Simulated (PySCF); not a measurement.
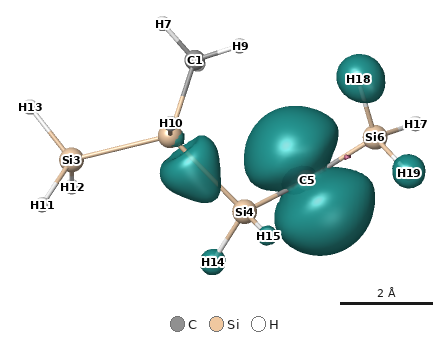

*C2H13Si4 (doublet). Isosurfaces of the spin density (α minus β) at +0.015 (teal) and −0.015 e/Å³ (pink), seen across its widest extent.*

Geometry: GFN2-xTB.

Theory: PySCF 2.14.0, density-fitted response routines, UKS B3LYP, pcH-1 on C H Si, non-relativistic, mean-field spin-orbit, GIAO.

```yaml
atoms:
  - { symbol: C, position_ang: [-0.7262, 1.4043, -1.0297] }
  - { symbol: Si, position_ang: [-1.2013, 0.3886, 0.5138] }
  - { symbol: Si, position_ang: [-3.2684, -0.6198, 0.1625] }
  - { symbol: Si, position_ang: [0.5527, -1.1129, 1.0314] }
  - { symbol: C, position_ang: [1.9160, -0.9614, -0.1829] }
  - { symbol: Si, position_ang: [3.3091, 0.2697, -0.1590] }
  - { symbol: H, position_ang: [-1.4916, 2.1347, -1.2788] }
  - { symbol: H, position_ang: [-0.5906, 0.7633, -1.8969] }
  - { symbol: H, position_ang: [0.2045, 1.9432, -0.8775] }
  - { symbol: H, position_ang: [-1.2987, 1.3892, 1.6016] }
  - { symbol: H, position_ang: [-3.8952, -1.0304, 1.4212] }
  - { symbol: H, position_ang: [-3.1441, -1.8277, -0.6598] }
  - { symbol: H, position_ang: [-4.2402, 0.2389, -0.5219] }
  - { symbol: H, position_ang: [-0.0296, -2.4662, 1.0291] }
  - { symbol: H, position_ang: [1.0134, -0.8297, 2.3958] }
  - { symbol: H, position_ang: [1.8010, -1.5271, -1.0997] }
  - { symbol: H, position_ang: [4.2376, -0.0038, -1.2611] }
  - { symbol: H, position_ang: [2.8144, 1.6502, -0.3142] }
  - { symbol: H, position_ang: [4.0275, 0.2062, 1.1187] }
```

### Which atoms carry the spin?

The unpaired spin (1 electron) lies mostly on C5 (about 0.7), Si6 (about 0.1) and Si4 (about 0.1), in electrons by Hirshfeld's partition.

Cost: the PySCF run behind this (19 atoms in its input) took 3.8 min (wall time) on one thread of AMD EPYC, with a peak memory of 1.1 GiB. The host was shared, so the time is rough.
